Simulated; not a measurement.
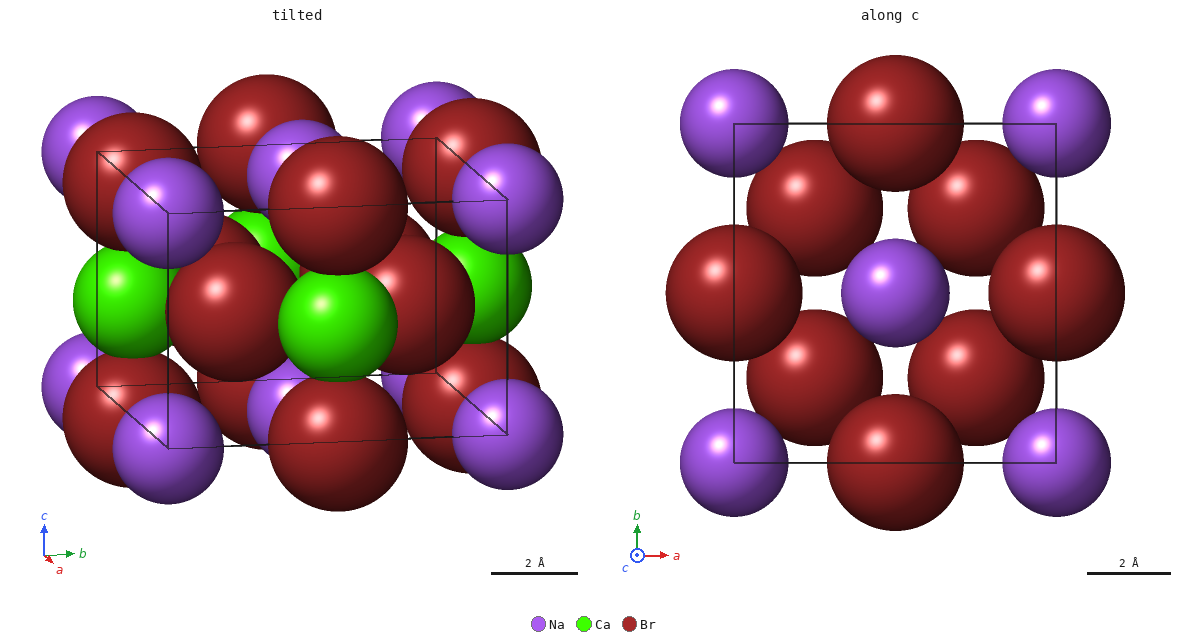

View slightly off an axis and along the c axis, drawn as a space-filling model. The frame is the conventional unit cell; atoms at its boundary are shown with their periodic copies.

NaCaBr$_{3}$, space group Cmmm (No. 65), a = 7.779 Å, b = 8.177 Å, c = 5.641 Å, α = 90.00°, β = 90.00°, γ = 90.00°. The model was built from a structure type filled with these elements by a generator (whether the compound takes this form wasn't checked). The cell was then strained or its atoms displaced on purpose. An electronic-structure calculation with the program was run on it.

This one geometry was computed with an electronic-structure code (DFT, plane waves, PAW) at three levels of theory: PBE, HSE06 and r2SCAN. It was relaxed with r2SCAN and then strained.

How does the band gap change with the level of theory?

Answer. PBE: a gap of 3.04 eV, indirect; r2SCAN: a gap of 3.76 eV, indirect; HSE06: a gap of 4.15 eV, indirect.

Collect the results in a table.

Answer.
| level | cutoff (eV) | k-mesh of the run's cell | gap (eV) | pressure (GPa) |
| --- | --- | --- | --- | --- |
| PBE | 420 | 4×4×4 | 3.04 | 0.4 |
| HSE06 | 420 | 4×4×4 | 4.15 | 0.2 |
| r2SCAN | 500 | 4×4×4 | 3.76 | 0.0 |

Gaps are taken on the k-mesh, the band path or extra points of each run.

Wall-clock times with 5 atoms in the input: PBE single point, 10 s; r2SCAN single point, 21 s; HSE06 single point, 8.8 min. They ran on 2 threads (processor not recorded). Launch command: `dft run input.yaml --threads 2 --pin off --max-ram 2211MiB --backend cpu --events-out ev --progress --plain --runs-dir out`. Each time covers all that its run computed. The program was a development build.
